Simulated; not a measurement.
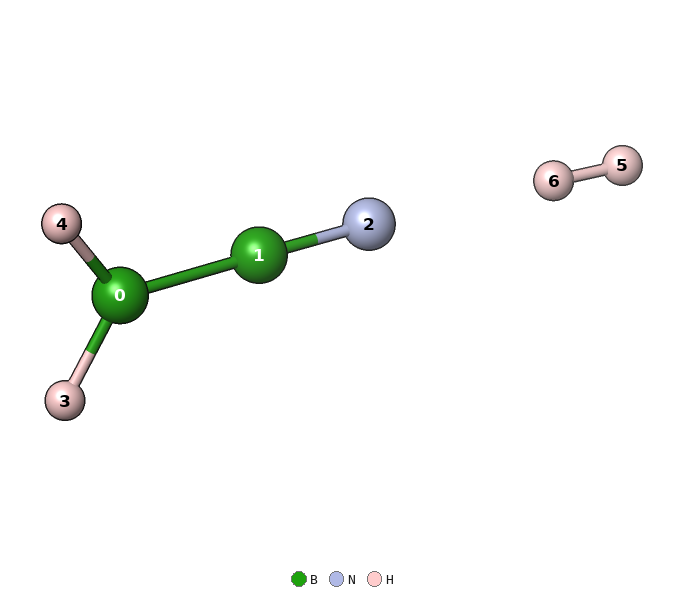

The structure as it stands in the input. Atoms are numbered from 0, in the order of the input.

The calculation was set up as follows.

```yaml
crystal:
  periodic: [false, false, false]
  atoms:
    - {symbol: B, position_ang: [-1.504964, 0.267532, -1.410304]}
    - {symbol: B, position_ang: [-0.435858, 0.156836, -0.179365]}
    - {symbol: N, position_ang: [0.401084, 0.074009, 0.797140]}
    - {symbol: H, position_ang: [-2.682326, -0.065649, -1.304080]}
    - {symbol: H, position_ang: [-1.206687, 0.693000, -2.523175]}
    - {symbol: H, position_ang: [2.211671, -0.085176, 3.096597]}
    - {symbol: H, position_ang: [1.726125, -0.044855, 2.470170]}
basis:
  gaussian: {orbitals: def2-TZVPD}
total_charge: -1
hamiltonian: {xc: pbe0, dispersion: d4}
relax: {f_tol: 0.005, max_steps: 200}
```

It was started with:

```sh
dft run in.yaml --threads 2 --pin off --events-out ev --progress --plain --max-ram 4352MiB
```

Result (its end):

```
mean field -2903.40973283 eV, -106.6983396796 hartree, gradient 3.3e-5 eV, S^2 0.000000; 1 other end points of the search recorded, 0 dependent functions left out
the calculation of the forces begins
reference -2903.40977089 eV, -106.6983410785 hartree; 11, 11 occupied and 136, 136 virtual orbitals, 713 factors
Total energy: -2903.48862890 eV, -106.7012390567 hartree
Atom 0 at    -1.517468     0.269040    -1.423775 Å, force     0.002968     0.000222     0.003574 eV/Å
Atom 1 at    -0.457026     0.161027    -0.197827 Å, force     0.001431    -0.000560     0.001214 eV/Å
Atom 2 at     0.372471     0.076679     0.762748 Å, force    -0.002471     0.000923    -0.002101 eV/Å
Atom 3 at    -2.677774    -0.060804    -1.322904 Å, force    -0.001104     0.000169    -0.002321 eV/Å
Atom 4 at    -1.219232     0.686676    -2.520144 Å, force    -0.001195    -0.000545    -0.000133 eV/Å
Atom 5 at     2.240097    -0.088768     3.123962 Å, force     0.000138    -0.000101    -0.000226 eV/Å
Atom 6 at     1.767977    -0.048154     2.524923 Å, force     0.000233    -0.000106    -0.000007 eV/Å
Dipole moment:    -0.395592     0.040508    -0.453528 e Å
```

Run time: the PBE0-D4/def2-TZVPD run behind this (7 atoms in its input) needed 17 s (wall time) on 2 threads of Arm Neoverse N1. The host was shared, and the program was a development build.
